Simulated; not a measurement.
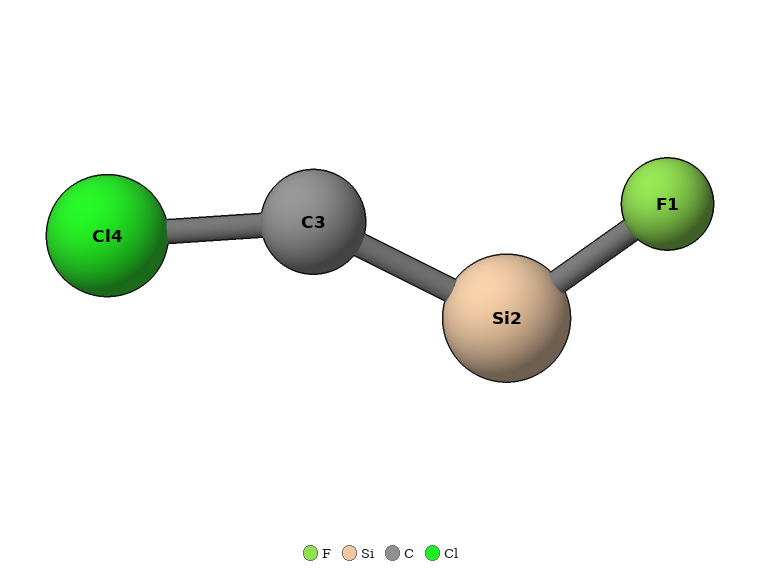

Atoms carry their numbers in the input. The geometry was computed by an optimisation with PBE0-D4/def2-TZVP. No frequency run is at hand to confirm it as a minimum.

What are the angles F1–Si2–C3, Si2–C3–Cl4?

```csv
angle,degrees
F1–Si2–C3,114.1
Si2–C3–Cl4,147.3
```

Time and hardware: the PBE0-D4/def2-TZVP run behind this (4 atoms in its input) needed 14 s on 2 threads of Arm Neoverse V2. The host was shared, so the time is rough. The program was a development build.
